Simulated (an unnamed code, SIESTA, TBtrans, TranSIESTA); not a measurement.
# Green-function transport: BN in line between two Sn chains (relaxed at zero bias, lead layers held), part 2 of 4

Aim: how much does the transmission of BN in line between two Sn chains (relaxed at zero bias, lead layers held) hang on the level of theory, and what does each level cost? The current runs along the third cell vector; the first and last atoms are layers of the leads.

SIESTA 5.4.2, the unnamed code, TranSIESTA 5.4.2 and TBtrans 5.4.2; PBE, numerical atomic orbitals (DZP), PseudoDojo norm-conserving files converted to PSML; other levels are named step by step (the session's first sound run).

So far, transmission at the Fermi level: step 3 (the same cell by plane waves) 1.24.

### 4. Bulk run of the lead

This step: PBE, numerical atomic orbitals (DZP), PseudoDojo norm-conserving files converted to PSML; periodic bulk run (SIESTA 5.4.2).

System of this step: principal layer of the lead. The cell holds 3 atoms: 3 Sn. Its edges and angles: a = 9.000 Å, b = 9.000 Å, c = 8.250 Å, α = 90.0°, β = 90.0°, γ = 90.0°. Vacuum lies along a and b. The structure's axis is c.

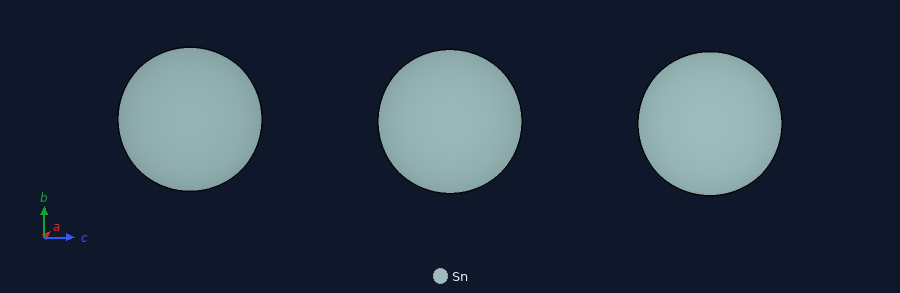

The cell of this step (tin teal).

First the electrode alone: a periodic run of one principal layer, saved for the self-energies. Its Fermi level is the reference for all that follows.

ELEC.fdf

```
SystemLabel ELEC
NumberOfAtoms 3
NumberOfSpecies 3
%block ChemicalSpeciesLabel
  1 50 Sn
  2 5 B
  3 7 N
%endblock ChemicalSpeciesLabel
LatticeConstant 1.0 Ang
%block LatticeVectors
  9.000000 0.000000 0.000000
  0.000000 9.000000 0.000000
  0.000000 0.000000 8.250000
%endblock LatticeVectors
AtomicCoordinatesFormat Ang
%block AtomicCoordinatesAndAtomicSpecies
  4.500000 4.500000 1.375000 1
  4.500000 4.500000 4.125000 1
  4.500000 4.500000 6.875000 1
%endblock AtomicCoordinatesAndAtomicSpecies
XC.Functional GGA
XC.Authors PBE
PAO.BasisSize DZP
PAO.EnergyShift 0.01 Ry
PAO.SplitNorm 0.15
Mesh.Cutoff 300 Ry
ElectronicTemperature 300 K
Spin non-polarized
MaxSCFIterations 200
SCF.MustConverge true
SCF.DM.Tolerance 0.0001
SCF.H.Tolerance 0.001 eV
SCF.Mixer.Method Pulay
SCF.Mixer.Weight 0.1
SCF.Mixer.History 10
WriteMullikenPop 1
%block kgrid.MonkhorstPack
  1 0 0 0.0
  0 1 0 0.0
  0 0 38 0.0
%endblock kgrid.MonkhorstPack
Diag.ParallelOverK true
TS.HS.Save true
TS.DE.Save true
```

Started as:

```bash
OMP_NUM_THREADS=1 mpirun -n 4 siesta ELEC.fdf > dzp.lead.out
```

The log of the run:

```text
[set-up: chosen lines alone; mixer, timer, moment and ruler lines and repeats of a warning are left out throughout]
                           *  WELCOME TO SIESTA  *
reinit: Reading from file ELEC.fdf
reinit: System Label: ELEC
Semicore shell(s) with 10 electrons included in the valence for Sn
%block PAO.Basis                 # Define Basis set
# WARNING: This information might be incomplete!
Sn                    4                    # Species label, number of l-shells
 n=5   0   2                         # n, l, Nzeta
   5.669      4.110
   1.000      1.000
 n=5   1   2                         # n, l, Nzeta
   7.445      5.490
   1.000      1.000
 n=4   2   1                         # n, l, Nzeta
   3.320
   1.000
 n=5   2   1                         # n, l, Nzeta
   7.445
   1.000
B                     2                    # Species label, number of l-shells
 n=2   0   2                         # n, l, Nzeta
   5.254      3.670
   1.000      1.000
 n=2   1   2 P   1                   # n, l, Nzeta, Polarization, NzetaPol
   6.393      4.475
   1.000      1.000
N                     2                    # Species label, number of l-shells
 n=2   0   2                         # n, l, Nzeta
   3.944      2.617
   1.000      1.000
 n=2   1   2 P   1                   # n, l, Nzeta, Polarization, NzetaPol
   4.781      3.167
   1.000      1.000
%endblock PAO.Basis
siesta: System type = chain
initatomlists: Number of atoms, orbitals, and projectors:      3    54    54
redata: Spin configuration                          = none
redata: Mesh Cutoff                                 =   300.0000 Ry
redata: Max. number of SCF Iter                     =      200
Total number of electrons:    42.000000
siesta: k-grid: Number of k-points = 20
Attempting to read DM from file... Failed...
InitMesh: MESH = 96 x 96 x 90 = 829440
InitMesh: Mesh cutoff (required, used) =   300.000   314.456 Ry
[...]
iscf     Eharris(eV)        E_KS(eV)     FreeEng(eV)     dDmax    Ef(eV) dHmax(eV)
   scf:    1    -6428.347236    -6425.369733    -6425.376214  0.934598 -3.579368  2.905500
   scf:    2    -6425.462225    -6425.416461    -6425.423177  0.012536 -3.653554  2.500256
   scf:    3    -6425.656228    -6425.556677    -6425.563325  0.078789 -4.122097  0.125808
   scf:    4    -6425.550716    -6425.553941    -6425.560860  0.009942 -4.211158  0.330492
   scf:    5    -6425.560163    -6425.557450    -6425.564275  0.013406 -4.061419  0.022212
   scf:    6    -6425.557534    -6425.557495    -6425.564283  0.001087 -4.069147  0.014015
   scf:    7    -6425.557494    -6425.557495    -6425.564286  0.000215 -4.066851  0.000928
mix: Pulay -- inversion failed, > SVD [rank/size] 4 / 6
   scf:    8    -6425.557495    -6425.557495    -6425.564286  0.000009 -4.066824  0.000536
SCF Convergence by DM+H criterion
max |DM_out - DM_in|         :     0.0000090190
max |H_out - H_in|      (eV) :     0.0005361979
SCF cycle converged after 8 iterations
[...]
siesta: E_KS(eV) =            -6425.5575
[...]
Max    0.000000    constrained
[...]
siesta: Final energy (eV):
siesta:  Band Struct. =    -845.888632
siesta:       Kinetic =    3835.813000
siesta:       Hartree =    4138.476785
siesta:         Edftu =       0.000000
siesta:       Eso     =       0.000000
siesta:    Ext. field =       0.000000
siesta:         Exch. =   -1695.555005
siesta:         Corr. =    -100.317922
siesta:     Bulk bias =       0.000000
siesta:   Exch.-corr. =   -1795.872928
siesta:  Ion-electron =  -11937.314760
siesta:       Ion-ion =    -666.659592
siesta:       Ekinion =       0.000000
siesta: D3 dispersion =       0.000000
siesta:         Total =   -6425.557495
siesta:         Fermi =      -4.066824
[...]
WARNING: BASIS_ENTHALPY and BASIS_HARRIS_ENTHALPY files are deprecated. They will be removed in future releases.
[...]
Mulliken Atomic Populations:
Atom #   charge [q] valence [e]  Species
     1    -0.000000   14.000000  Sn
     2     0.000000   14.000000  Sn
     3     0.000000   14.000000  Sn
--------------------
 Total    -0.000000
[...]
Job completed
Job completed
```

This step gave:

```
free energy                                    : -6425.5643 eV
Fermi energy                                   : -4.067 eV
orbitals                                       : 54
largest coupling past the next principal layer : 0 eV
```

SIESTA lists orbital radii in bohr. The longest on the lead's atoms, 7.45 bohr, is 3.94 Å, so two such orbitals overlap up to 7.88 Å; the nearest atoms of layers two apart are 11.00 Å apart. The projectors of the pseudopotentials let the Hamiltonian reach a little farther than the overlap.

The open system couples each principal layer to its neighbours alone. The stored Hamiltonian has no element past the next layer.

### 5. The junction at zero bias, case PBE, DZP

This step: PBE, numerical atomic orbitals (DZP), PseudoDojo norm-conserving files converted to PSML; open system by non-equilibrium Green functions (TranSIESTA 5.4.2).

System of this step: BN in line between two Sn chains as built, then relaxed. The cell holds 12 atoms: 10 Sn, 1 B and 1 N. Cell: a = 9.000 Å, b = 9.000 Å, c = 30.111 Å, α = 90.0°, β = 90.0°, γ = 90.0°. Regions: left electrode layer, 3 atoms (3 Sn); scattering region, 6 atoms (4 Sn, 1 B and 1 N); right electrode layer, 3 atoms (3 Sn). Vacuum lies along a and b. The structure's axis is c.

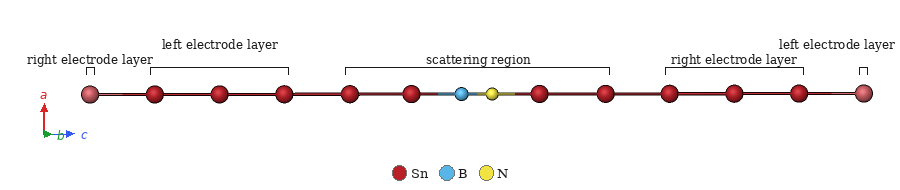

The cell of this step (tin red, boron blue, nitrogen yellow). Some periodic images of atoms are drawn too.

Now the junction itself. A periodic cycle gives a start, then the density is found from Green functions with open boundaries, summed on a complex contour that starts below the deepest valence shell.

DEV.fdf

```
SystemLabel DEV
NumberOfAtoms 12
NumberOfSpecies 3
%block ChemicalSpeciesLabel
  1 50 Sn
  2 5 B
  3 7 N
%endblock ChemicalSpeciesLabel
LatticeConstant 1.0 Ang
%block LatticeVectors
  9.000000 0.000000 0.000000
  0.000000 9.000000 0.000000
  0.000000 0.000000 30.110600
%endblock LatticeVectors
AtomicCoordinatesFormat Ang
%block AtomicCoordinatesAndAtomicSpecies
  4.500000 4.500000 1.375000 1
  4.500000 4.500000 4.125000 1
  4.500000 4.500000 6.875000 1
  4.500000 4.500000 9.658647 1
  4.500000 4.500000 12.273321 1
  4.500000 4.500000 14.402402 2
  4.500000 4.500000 15.699085 3
  4.500000 4.500000 17.712820 1
  4.500000 4.500000 20.520233 1
  4.500000 4.500000 23.235600 1
  4.500000 4.500000 25.985600 1
  4.500000 4.500000 28.735600 1
%endblock AtomicCoordinatesAndAtomicSpecies
XC.Functional GGA
XC.Authors PBE
PAO.BasisSize DZP
PAO.EnergyShift 0.01 Ry
PAO.SplitNorm 0.15
Mesh.Cutoff 300 Ry
ElectronicTemperature 300 K
Spin non-polarized
MaxSCFIterations 200
SCF.MustConverge true
SCF.DM.Tolerance 0.002
SCF.H.Tolerance 0.03 eV
TS.SCF.DM.Tolerance 0.0001
TS.SCF.H.Tolerance 2.205e-04 Ry
SCF.Mixer.Method Pulay
SCF.Mixer.Weight 0.1
SCF.Mixer.History 10
WriteMullikenPop 1
%block kgrid.MonkhorstPack
  1 0 0 0.0
  0 1 0 0.0
  0 0 5 0.0
%endblock kgrid.MonkhorstPack
%block TS.Elecs
  Left
  Right
%endblock TS.Elecs
%block TS.Elec.Left
  HS ELEC.TSHS
  DM-init bulk
  chemical-potential Left
  semi-inf-direction -A3
  electrode-position 1
  bulk true
  Eta 0.0001 eV
  Out-of-core true
  tbt.Out-of-core false
%endblock TS.Elec.Left
%block TS.Elec.Right
  HS ELEC.TSHS
  DM-init bulk
  chemical-potential Right
  semi-inf-direction +A3
  electrode-position end -1
  bulk true
  Eta 0.0001 eV
  Out-of-core true
  tbt.Out-of-core false
%endblock TS.Elec.Right
%block TS.ChemPots
  Left
  Right
%endblock TS.ChemPots
%block TS.ChemPot.Left
  mu V/2
  contour.eq
    begin
      C-Left
      T-Left
    end
%endblock TS.ChemPot.Left
%block TS.Contour.C-Left
  part circle
  from -50.0 eV + V/2 to -10 kT + V/2
  points 25
  method g-legendre
%endblock TS.Contour.C-Left
%block TS.Contour.T-Left
  part tail
  from prev to inf
  points 10
  method g-fermi
%endblock TS.Contour.T-Left
%block TS.ChemPot.Right
  mu -V/2
  contour.eq
    begin
      C-Right
      T-Right
    end
%endblock TS.ChemPot.Right
%block TS.Contour.C-Right
  part circle
  from -50.0 eV - V/2 to -10 kT - V/2
  points 25
  method g-legendre
%endblock TS.Contour.C-Right
%block TS.Contour.T-Right
  part tail
  from prev to inf
  points 10
  method g-fermi
%endblock TS.Contour.T-Right
TS.Elecs.Neglect.Principal true
TS.Contours.Eq.Pole 2.5 eV
%block TS.Contours.nEq
  neq
%endblock TS.Contours.nEq
%block TS.Contour.nEq.neq
  part line
  from -|V|/2 - 5 kT to |V|/2 + 5 kT
  delta 0.02 eV
  method mid-rule
%endblock TS.Contour.nEq.neq
SaveElectrostaticPotential true
DM.UseSaveDM true
SolutionMethod transiesta
TS.Voltage 0 eV
TS.SCF.dQ.Converge false
TS.Contours.nEq.Eta 0.005 eV
```

Started as:

```bash
OMP_NUM_THREADS=1 mpirun -n 4 siesta DEV.fdf > dzp.scf0.out
```

The log of the run:

```text
[set-up: chosen lines alone; mixer, timer, moment and ruler lines and repeats of a warning are left out throughout]
                           *  WELCOME TO SIESTA  *
reinit: Reading from file DEV.fdf
reinit: System Label: DEV
Semicore shell(s) with 10 electrons included in the valence for Sn
# WARNING: This information might be incomplete!
siesta: System type = chain
initatomlists: Number of atoms, orbitals, and projectors:     12   206   196
redata: Spin configuration                          = none
redata: Mesh Cutoff                                 =   300.0000 Ry
redata: Max. number of SCF Iter                     =      200
Total number of electrons:   148.000000
siesta: k-grid: Number of k-points = 3
ts: Voltage                                         =    0.0000 Volts
ts: Electronic temperature                          =  300.000000 K
ts: Solution method                                 =    BTD
ts:           >> Electrodes <<
ts: >> Left
ts:   Semi-infinite direction for electrode         = negative wrt. E3
ts:   Chemical shift                                =    0.000000 eV
ts:   Electronic temperature                        =  300.000000 K
ts:   Bulk H, S in electrode region                 =    T
ts: >> Right
ts:   Semi-infinite direction for electrode         = positive wrt. E3
ts:   Chemical shift                                =    0.000000 eV
ts:   Electronic temperature                        =  300.000000 K
ts:   Bulk H, S in electrode region                 =    T
ts:            >> Residual contour <<
ts:    Number of poles                              =   16
ts:          >> Equilibrium contour <<
 Left principal cell is perfect!
 Right principal cell is perfect!
Attempting to read DM, EDM from TSDE file... Failed...
Attempting to read DM from file... Failed...
transiesta: Initialization run using siesta
InitMesh: MESH = 96 x 96 x 320 = 2949120
InitMesh: Mesh cutoff (required, used) =   300.000   312.150 Ry
[...]
iscf     Eharris(eV)        E_KS(eV)     FreeEng(eV)     dDmax    Ef(eV) dHmax(eV)
   scf:    1   -21760.818292   -21768.476106   -21768.496183  1.380748 -3.635229 20.073138
   scf:    2   -21760.334567   -21771.363140   -21771.393321  0.314297 -3.502230 15.884911
   scf:    3   -21774.577048   -21776.087566   -21776.117319  0.153205 -3.753275  8.148195
   scf:    4   -21778.592055   -21777.674454   -21777.712870  0.075064 -3.813489  2.584908
   scf:    5   -21777.900620   -21777.906229   -21777.950423  0.038210 -3.898851  2.754494
   scf:    6   -21777.886671   -21777.954713   -21778.001096  0.024751 -3.944259  2.526973
   scf:    7   -21778.175098   -21778.110843   -21778.160354  0.027330 -4.062002  0.868891
   scf:    8   -21778.140027   -21778.128725   -21778.178212  0.014530 -4.132920  0.481916
   scf:    9   -21778.140451   -21778.137324   -21778.186786  0.008242 -4.152462  0.170285
   scf:   10   -21778.140468   -21778.139269   -21778.188675  0.002307 -4.155548  0.056309
   scf:   11   -21778.139986   -21778.139700   -21778.189171  0.001889 -4.150375  0.046016
   scf:   12   -21778.139902   -21778.139913   -21778.189537  0.002361 -4.143278  0.070664
   scf:   13   -21778.139987   -21778.139997   -21778.189614  0.000702 -4.141674  0.011931
SCF Convergence by DM+H criterion
max |DM_out - DM_in|         :     0.0007023107
max |H_out - H_in|      (eV) :     0.0119310678
SCF cycle converged after 13 iterations
[...]
*  WELCOME TO TRANSIESTA  *
[...]
transiesta: Initializing bulk DM in electrodes.
[...]
transiesta: Charge distribution, target =    148.00000
Total charge                  [Q]  :    147.96052
Device                        [D]  :     62.99766
Left                          [E1] :    40.95418
Left                 / device [C1] :     0.96340
Right                         [E2] :    40.95418
Right                / device [C2] :     1.04528
Other                         [O]  :      1.04582
Excess charge                [dQ]  : -3.94781E-02
ts-q:         D        E1        C1        E2        C2         dQ
ts-q:    62.934    40.954     0.971    40.954     1.094 -0.471E-01
[...]
iscf     Eharris(eV)        E_KS(eV)     FreeEng(eV)     dDmax    Ef(eV) dHmax(eV)
ts-scf:    1   -25802.340259   -25801.935500   -25801.935500  0.053337 -4.141674  0.909246
ts-q:    63.103    40.954     1.048    40.954     1.033  0.139E+00
ts-scf:    2   -25803.553360   -25802.905206   -25802.905206  0.096109 -4.141674  1.597551
ts-q:    63.001    40.954     1.010    40.954     1.053  0.180E-01
ts-scf:    3   -25801.512246   -25802.262272   -25802.262272  0.052192 -4.141674  0.159080
ts-q:    62.975    40.954     1.012    40.954     1.048 -0.107E-01
ts-scf:    4   -25801.960177   -25802.113097   -25802.113097  0.006857 -4.141674  0.162475
ts-q:    63.000    40.954     1.012    40.954     1.051  0.170E-01
ts-scf:    5   -25802.415845   -25802.264975   -25802.264975  0.003762 -4.141674  0.147688
ts-q:    62.993    40.954     1.013    40.954     1.047  0.688E-02
ts-scf:    6   -25802.140710   -25802.203167   -25802.203167  0.006578 -4.141674  0.062784
ts-q:    62.993    40.954     1.013    40.954     1.046  0.578E-02
ts-scf:    7   -25802.202188   -25802.202720   -25802.202720  0.003831 -4.141674  0.037758
ts-q:    62.994    40.954     1.012    40.954     1.043  0.295E-02
ts-scf:    8   -25802.141765   -25802.172329   -25802.172329  0.005529 -4.141674  0.015096
ts-q:    62.994    40.954     1.012    40.954     1.044  0.380E-02
ts-scf:    9   -25802.185257   -25802.178778   -25802.178778  0.000832 -4.141674  0.005764
ts-q:    62.991    40.954     1.012    40.954     1.044  0.115E-02
ts-scf:   10   -25802.146110   -25802.162515   -25802.162515  0.001153 -4.141674  0.015374
ts-q:    63.007    40.954     1.015    40.954     1.046  0.211E-01
ts-scf:   11   -25802.424448   -25802.293513   -25802.293513  0.004162 -4.141674  0.101162
ts-q:    62.993    40.954     1.012    40.954     1.044  0.388E-02
ts-scf:   12   -25802.065800   -25802.180208   -25802.180208  0.003521 -4.141674  0.000462
ts-q:    62.993    40.954     1.012    40.954     1.044  0.381E-02
ts-scf:   13   -25802.179433   -25802.179822   -25802.179822  0.000016 -4.141674  0.000486
SCF Convergence by DM+H criterion
max |DM_out - DM_in|         :     0.0000158888
max |H_out - H_in|      (eV) :     0.0004856583
     Q(TS) - Q(dev)          :     0.0038058556
SCF cycle converged after 13 iterations
[...]
siesta: E_KS(eV) =           -21778.4927
[...]
Max    0.526566    constrained
[...]
Max    0.142890    constrained
[...]
transiesta: Charge distribution, target =    148.00000
Total charge                  [Q]  :    148.00381
Device                        [D]  :     62.99324
Left                          [E1] :    40.95418
Left                 / device [C1] :     1.01207
Right                         [E2] :    40.95418
Right                / device [C2] :     1.04431
Other                         [O]  :      1.04582
Excess charge                [dQ]  :  3.80586E-03
[...]
siesta: Final energy (eV):
siesta:  Band Struct. =   -2927.512912
siesta:       Kinetic =   13026.830000
siesta:       Hartree =   14299.746437
siesta:         Edftu =       0.000000
siesta:       Eso     =       0.000000
siesta:    Ext. field =       0.000000
siesta:         Exch. =   -5756.586734
siesta:         Corr. =    -343.313570
siesta:     Bulk bias =       0.000000
siesta:   Exch.-corr. =   -6099.900304
siesta:  Ion-electron =  -41021.652879
siesta:       Ion-ion =   -1983.516002
siesta:       Ekinion =       0.000000
siesta: D3 dispersion =       0.000000
siesta:         Total =  -21778.492749
ts:         E-dN  =       0.000000
ts:     Band Stru =   -1240.200729
ts:       Kinetic =    5359.464376
ts:      Ion-elec =  -37377.974329
ts:         Total =  -25802.179822
siesta:         Fermi =      -4.141674
siesta: Atomic forces (eV/Ang):
siesta:      1    0.000000   -0.000000    0.018754
siesta:      2   -0.000000    0.000000    0.094512
siesta:      3   -0.000000   -0.000000   -0.526566
siesta:      4   -0.000000    0.000000    0.142890
siesta:      5    0.000000    0.000000   -0.011021
siesta:      6   -0.000000    0.000000    0.039802
siesta:      7    0.000000   -0.000000   -0.046285
siesta:      8    0.000000   -0.000000   -0.059552
siesta:      9    0.000000    0.000000    0.050071
siesta:     10    0.000000   -0.000000    0.187713
siesta:     11    0.000000    0.000000    0.083202
siesta:     12    0.000000   -0.000000    0.020871
siesta: ----------------------------------------
siesta:    Tot    0.000000    0.000000   -0.005609
[...]
WARNING: BASIS_ENTHALPY and BASIS_HARRIS_ENTHALPY files are deprecated. They will be removed in future releases.
[...]
Mulliken Atomic Populations:
Atom #   charge [q] valence [e]  Species
     1    -0.000000   14.000000  Sn
     2    -0.000841   14.000841  Sn
     3     0.017712   13.982288  Sn
     4    -0.029909   14.029909  Sn
     5     0.124817   13.875183  Sn
     6    -0.457929    3.457929  B
     7     0.087299    4.912701  N
     8     0.356217   13.643783  Sn
     9    -0.101925   14.101925  Sn
    10    -0.000268   14.000268  Sn
    11     0.001019   13.998981  Sn
    12     0.000000   14.000000  Sn
--------------------
 Total    -0.003806
[...]
dhscf: Vacuum level (max, mean) =    0.093319    0.006905 eV
[...]
Job completed
Job completed
```

This step gave:

```yaml
orbitals: 206
excess_charge_of_the_open_region: 0.00381 e
```

The open region is not held to a fixed charge; it ends 0.0038 electron over neutrality, which is small.

(Part 2 of 4 ends here.)

[Logs are printed without paths, hosts, clocks, repeated set-up lines and the standing remarks that a program may print on its own settings, such as how far it seeks lower states.]

[Hosts, paths, dates, database ids (printed as entryN), source tags and the programs' standing remarks are cut or masked in the printed files.]

[The hand estimate by Mott's formula is printed only where it lies within 25 % of the full integral.]
